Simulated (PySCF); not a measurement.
**AlF$_{3}$ (charge −1): geometry relaxation**

The run: geometry relaxation of AlF$_{3}$, charge −1, multiplicity 2, SMILES [F][Al-]([F])[F]. Method and program: PBE0-D3(BJ)/ma-def2-SVP geometry optimisation, gas phase (PySCF 2.14.0).

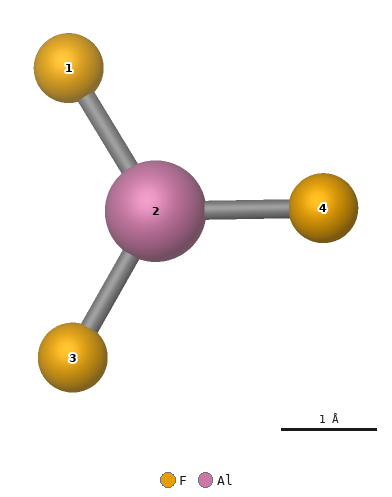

*The structure as given in the input (ball-and-stick view, seen at a tilt; atoms are numbered from 1 in the order of the input). Sticks mark near contacts.*

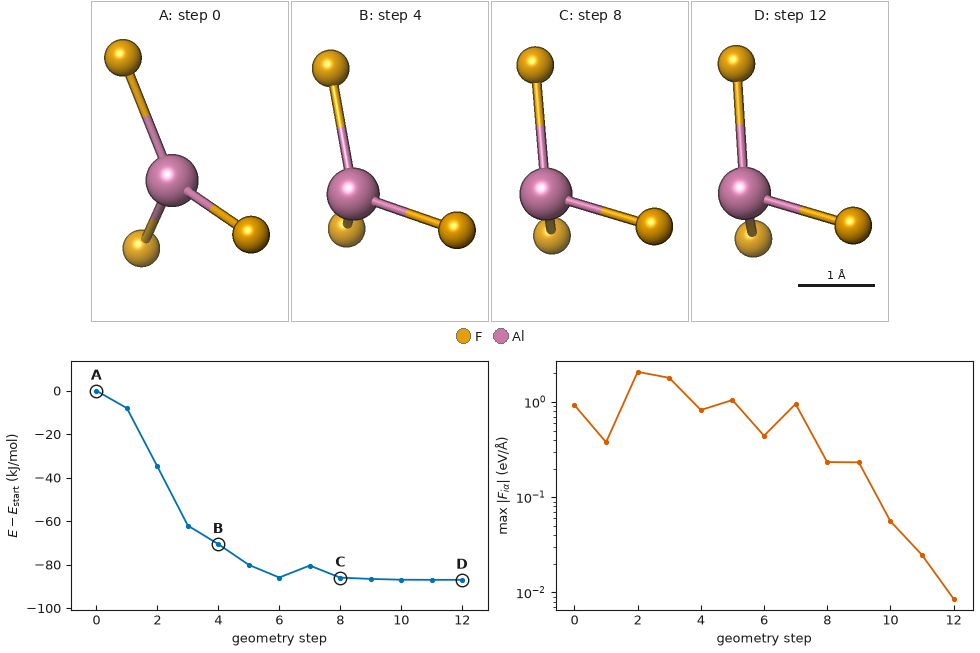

*Frames of the relaxation (ball-and-stick view, seen at a tilt) above the curves, on which the letters mark them (steps are counted from 0).*

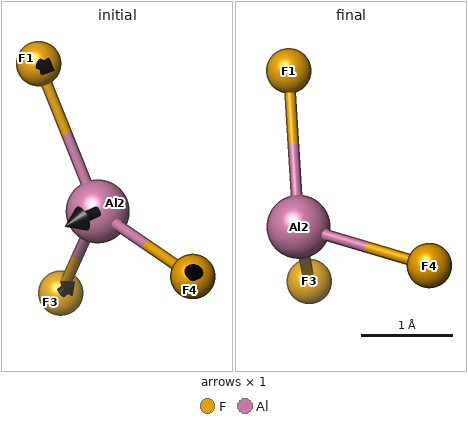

*Before (left) and after (right) the relaxation, at one scale (ball-and-stick view, seen at a tilt). The black arrows give the displacements, at true length.*

The largest move after the best rigid fit is that of Al2, 0.45 Å. By element the largest moves are Al 0.45 Å, F 0.22 Å. Among the contacts that change: Al2–F3 1.771 → 1.728 Å. Among the angles that change: F3–Al2–F4 120.4° → 108.2°, F1–Al2–F4 120.5° → 108.7°, F1–Al2–F3 119.0° → 108.2°. Over 12 geometry steps the energy falls by 87.0 kJ/mol. Largest force component: 0.93 eV/Å at the start, 0.0086 eV/Å at the end. (Atoms are counted from 1 in the order of the input.)

The input and output of the run follow.

The input:
```
{"job": {"xc": "PBE0", "basis": "ma-def2-SVP", "d3": "d3bj", "grid": 1, "kind": "geom"}, "charge": -1, "multiplicity": 2}
F     -0.865684    -1.530636    -0.020708
Al     0.006876     0.009742    -0.021611
F      1.777403    -0.005332    -0.012237
F     -0.878171     1.545318    -0.036484
```

The first line tells a small driver script what to run in PySCF; the rest is the geometry in Å.

Launch command:
```bash
OMP_NUM_THREADS=1 python <driver script> task.json out
```

What the program printed:
```
step   0  E = -541.49840711  max force = 0.017988
step   1  E = -541.50145278  max force = 0.007340
step   2  E = -541.51166189  max force = 0.040210
step   3  E = -541.52202033  max force = 0.034800
step   4  E = -541.52526880  max force = 0.015989
step   5  E = -541.52890679  max force = 0.020353
step   6  E = -541.53111785  max force = 0.008586
step   7  E = -541.52902158  max force = 0.018510
step   8  E = -541.53113788  max force = 0.004544
step   9  E = -541.53136534  max force = 0.004519
step  10  E = -541.53150593  max force = 0.001090
step  11  E = -541.53152392  max force = 0.000482
step  12  E = -541.53152473  max force = 0.000168
optimisation converged
```

Trajectory as extended XYZ (Å, eV, eV/Å), 13 frames, from step=0 to step=12:
```
4
Properties=species:S:1:pos:R:3:forces:R:3 step=0 energy=-14734.92218
F    -0.8657   -1.5306   -0.0207    0.4518   0.7818  -0.0086
Al    0.0069    0.0097   -0.0216   -0.0003   0.0009   0.0249
F     1.7774   -0.0053   -0.0122   -0.9250   0.0157  -0.0159
F    -0.8782    1.5453   -0.0365    0.4734  -0.7984  -0.0004
4
Properties=species:S:1:pos:R:3:forces:R:3 step=1 energy=-14735.00506
F    -0.9291   -1.4723   -0.0254    0.0781   0.0981  -0.1323
Al    0.0323   -0.0474   -0.0058    0.0552  -0.1619   0.3775
F     1.7415    0.1016   -0.0191   -0.0310  -0.0582  -0.1297
F    -0.8043    1.4371   -0.0408   -0.1022   0.1220  -0.1154
4
Properties=species:S:1:pos:R:3:forces:R:3 step=2 energy=-14735.28287
F    -0.8890   -1.4649   -0.0718    0.0819   0.0219  -0.7163
Al    0.0204   -0.0259    0.1331   -0.0004   0.0400   2.0677
F     1.7212    0.0583   -0.0652   -0.0446  -0.0925  -0.7047
F    -0.8121    1.4516   -0.0872   -0.0369   0.0307  -0.6467
4
Properties=species:S:1:pos:R:3:forces:R:3 step=3 energy=-14735.56473
F    -0.7972   -1.4618   -0.1059   -0.0581   0.0373  -0.5774
Al   -0.0078    0.0221    0.2367    0.1097  -0.1501   1.7895
F     1.6738   -0.0207   -0.0997   -0.0042   0.0632  -0.5691
F    -0.8283    1.4794   -0.1222   -0.0475   0.0496  -0.6429
4
Properties=species:S:1:pos:R:3:forces:R:3 step=4 energy=-14735.65313
F    -0.6369   -1.4386   -0.1468   -0.6982  -0.0524  -0.2012
Al   -0.0499    0.0928    0.3617    0.3688  -0.5906   0.8222
F     1.5742   -0.1473   -0.1414    0.3907   0.5539  -0.1706
F    -0.8469    1.5121   -0.1647   -0.0613   0.0890  -0.4503
4
Properties=species:S:1:pos:R:3:forces:R:3 step=5 energy=-14735.75212
F    -0.8223   -1.4325   -0.1377    0.0287   0.0434  -0.3603
Al    0.0051    0.0018    0.3317    0.0342  -0.0272   1.0466
F     1.6625    0.0135   -0.1317   -0.0275  -0.0295  -0.3201
F    -0.8048    1.4363   -0.1534   -0.0353   0.0134  -0.3663
4
Properties=species:S:1:pos:R:3:forces:R:3 step=6 energy=-14735.81229
F    -0.8107   -1.4129   -0.1614    0.0311   0.0500  -0.1439
Al    0.0029    0.0057    0.3914    0.0566  -0.0653   0.4415
F     1.6439    0.0050   -0.1452   -0.0571  -0.0153  -0.1297
F    -0.7956    1.4212   -0.1759   -0.0306   0.0306  -0.1680
4
Properties=species:S:1:pos:R:3:forces:R:3 step=7 energy=-14735.75525
F    -0.7274   -1.3818   -0.2013   -0.2194   0.1294   0.3706
Al   -0.0188    0.0452    0.5044    0.2325  -0.3714  -0.9518
F     1.5798   -0.0645   -0.1812   -0.0191   0.2489   0.3607
F    -0.7932    1.4202   -0.2130    0.0060  -0.0069   0.2204
4
Properties=species:S:1:pos:R:3:forces:R:3 step=8 energy=-14735.81284
F    -0.7524   -1.4055   -0.1739   -0.1713   0.0171   0.0055
Al   -0.0135    0.0335    0.4300    0.1585  -0.2337   0.0692
F     1.6085   -0.0417   -0.1582    0.0594   0.1462   0.0144
F    -0.8021    1.4327   -0.1890   -0.0466   0.0704  -0.0892
4
Properties=species:S:1:pos:R:3:forces:R:3 step=9 energy=-14735.81902
F    -0.7811   -1.4089   -0.1684   -0.0614   0.0365  -0.0611
Al   -0.0054    0.0199    0.4129    0.1050  -0.1466   0.2324
F     1.6259   -0.0188   -0.1524   -0.0080   0.0634  -0.0512
F    -0.7989    1.4268   -0.1832   -0.0356   0.0467  -0.1200
4
Properties=species:S:1:pos:R:3:forces:R:3 step=10 energy=-14735.82285
F    -0.8121   -1.3973   -0.1743    0.0410   0.0084  -0.0166
Al    0.0066    0.0012    0.4268    0.0139  -0.0066   0.0561
F     1.6333    0.0099   -0.1570   -0.0335  -0.0361  -0.0190
F    -0.7874    1.4053   -0.1866   -0.0214   0.0343  -0.0204
4
Properties=species:S:1:pos:R:3:forces:R:3 step=11 energy=-14735.82334
F    -0.7994   -1.3971   -0.1752   -0.0012   0.0075   0.0033
Al    0.0033    0.0079    0.4317    0.0196  -0.0248   0.0046
F     1.6268   -0.0029   -0.1600   -0.0104   0.0037  -0.0004
F    -0.7902    1.4112   -0.1876   -0.0080   0.0136  -0.0075
4
Properties=species:S:1:pos:R:3:forces:R:3 step=12 energy=-14735.82336
F    -0.8006   -1.3966   -0.1747    0.0002   0.0031   0.0033
Al    0.0043    0.0071    0.4321    0.0071  -0.0086  -0.0005
F     1.6267   -0.0023   -0.1614   -0.0045   0.0003  -0.0020
F    -0.7899    1.4108   -0.1871   -0.0028   0.0052  -0.0009
```

Key numbers:

```tsv
quantity	value
outcome	converged
total energy	−541.531525 hartree
⟨S²⟩	0.751
point group	C3v
hardware	1 CPU thread, shared host
wall time	23 s
peak memory	0.34 GiB
```

Hardware used: one thread of Intel Xeon at 2.8 GHz. The machine was shared with other jobs.
